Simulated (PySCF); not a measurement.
CH$_{9}$Cl$_{2}$NSi$_{3}$ (SMILES [SiH3]N([SiH3])[SiH2]C(Cl)Cl)

The calculation's input:

```
{"job": {"kind": "uv", "xc": "CAM-B3LYP", "basis": "def2-SVPD", "nstates": 8, "ntriplets": 3}, "charge": 0, "multiplicity": 1}
Si    -1.191701     1.524562     0.483435
N     -0.707290    -0.023584    -0.196319
Si    -1.411150    -1.457790     0.533671
Si     0.643174    -0.129140    -1.262979
C      2.276980     0.014567    -0.242588
Cl     2.348517     1.598321     0.550633
Cl     2.319299    -1.267213     0.982421
H     -0.701124     2.560935    -0.419200
H     -0.647532     1.668953     1.833609
H     -2.654268     1.509676     0.526194
H     -0.911635    -1.628171     1.898556
H     -1.044784    -2.587700    -0.315523
H     -2.858748    -1.247943     0.543027
H      0.686245    -1.438232    -1.905693
H      0.654123     0.993831    -2.196432
H      3.192296    -0.082127    -0.824224
```

Launched as:

```sh
OMP_NUM_THREADS=1 python probes_run.py task.json out
```

Geometry: GFN2-xTB.

Method: PySCF 2.14.0, CAM-B3LYP/def2-SVPD, SCF density, gas phase.

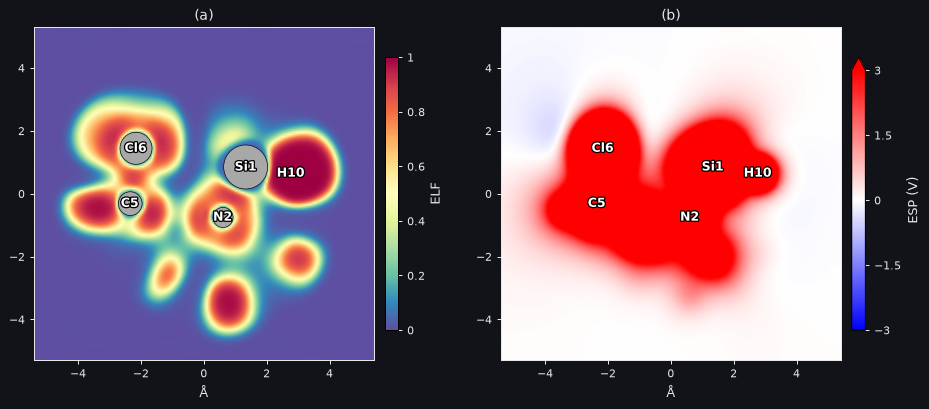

Figure 1. (a) electron localisation function; (b) electrostatic potential on the plane of atoms N2, Si1 and H10. Grey discs cover the atomic cores in the ELF map.

Read the bonding off the picture.

Answer.
- The plane passes through Si, N, C, Cl and H nuclei.
- C–Cl (1.77 Å): the ELF peaks at about 0.90 between the atoms (a shared electron pair).
- Si–H (1.46 Å): the ELF climbs to about 1 towards the hydrogen, as it does in any bond to H.
- The ELF also peaks beside Cl6, away from the bonds: lone-pair regions.
- In this plane, outside the dense part of the molecule, the potential is most negative (−0.4 V) near Cl6.

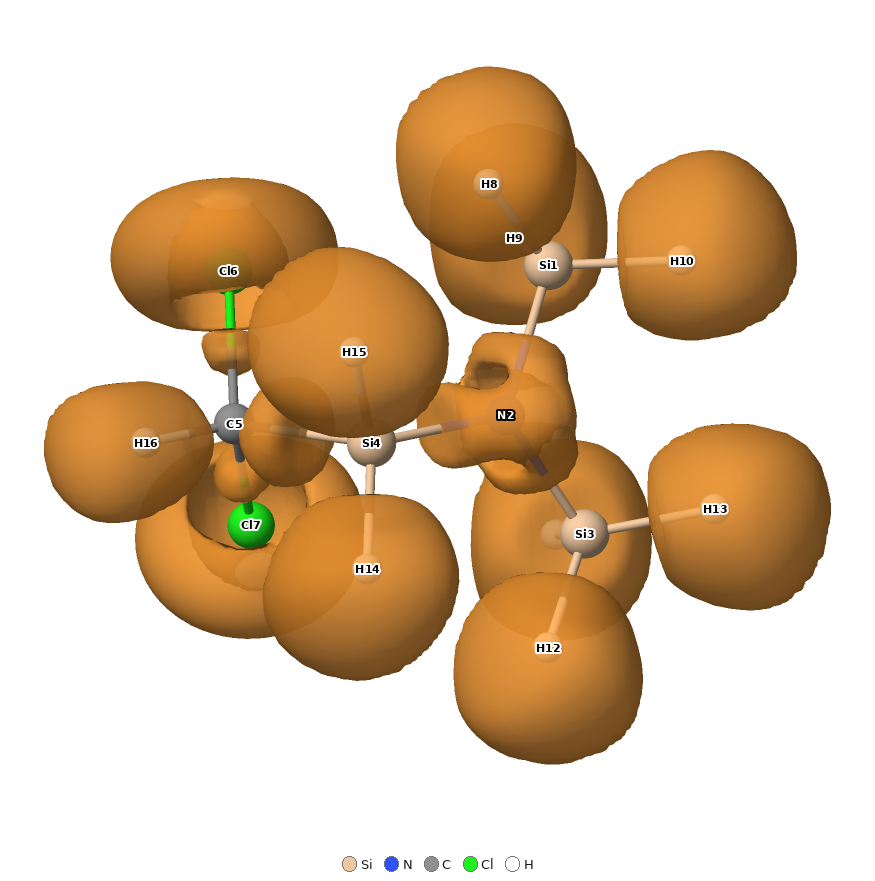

Figure 2. Isosurface of the ELF at 0.8 (orange), seen at a tilt. Core shells and regions of very low density are left out.

Where are the electrons localised?

Answer. The surface consists of two regions between bonded C–Cl atoms (shared pairs), one region between bonded C–Si atoms (shared pairs), nine regions around hydrogen nuclei, one region on N in which the atom's valence shell and bonds are merged and two rings or bowls of non-bonding electrons around Cl. Along the contacts the grid gives the following. Si–N (1.72 Å): the ELF peaks at about 0.90 between the atoms: a shared but strongly polarised pair.

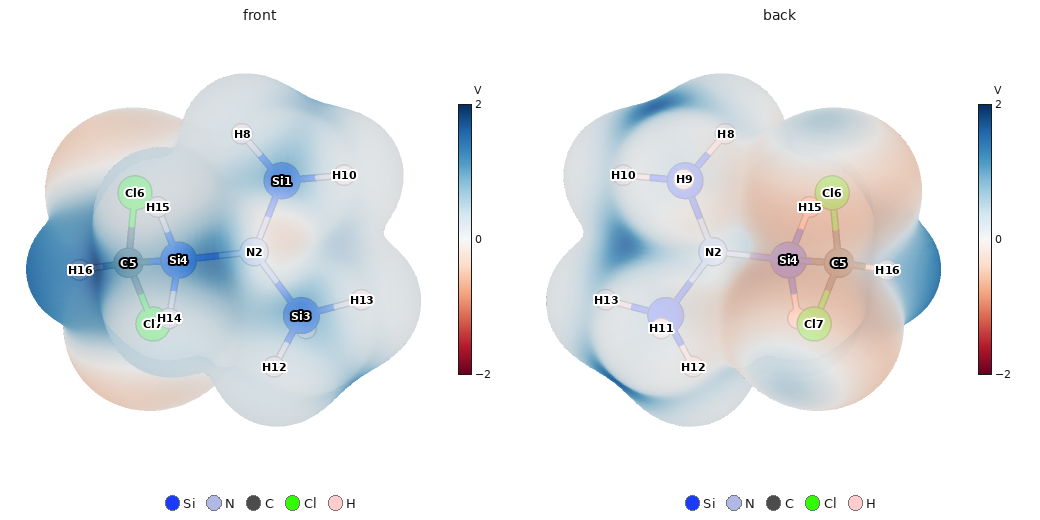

Figure 3. The electrostatic potential painted on the density surface at 0.002 e/bohr³, seen from the front and from behind; the colour scale runs from red (negative) to blue (positive).

Where is the surface potential most negative and most positive?

Answer. The most negative region (about −0.6 V, or −14 kcal/mol for a unit charge) lies over Cl6 and Cl7, the most positive (about +1.6 V, or +37 kcal/mol for a unit charge) over Si1, Si3 and Si4. Cl6 shows a σ-hole: about +0.6 V, or +14 kcal/mol for a unit charge at the tip opposite its bond, against about −0.4 V, or −9 kcal/mol for a unit charge on its flanks. Cl7 shows a σ-hole: about +0.5 V, or +12 kcal/mol for a unit charge at the tip opposite its bond, against about −0.3 V, or −7 kcal/mol for a unit charge on its flanks.

Run time: the TDDFT CAM-B3LYP/def2-SVPD run behind this (16 atoms in its input) took 2.4 min on one thread of Arm Neoverse N1, with a peak memory of 1.1 GiB. The host was shared, so the time is rough.
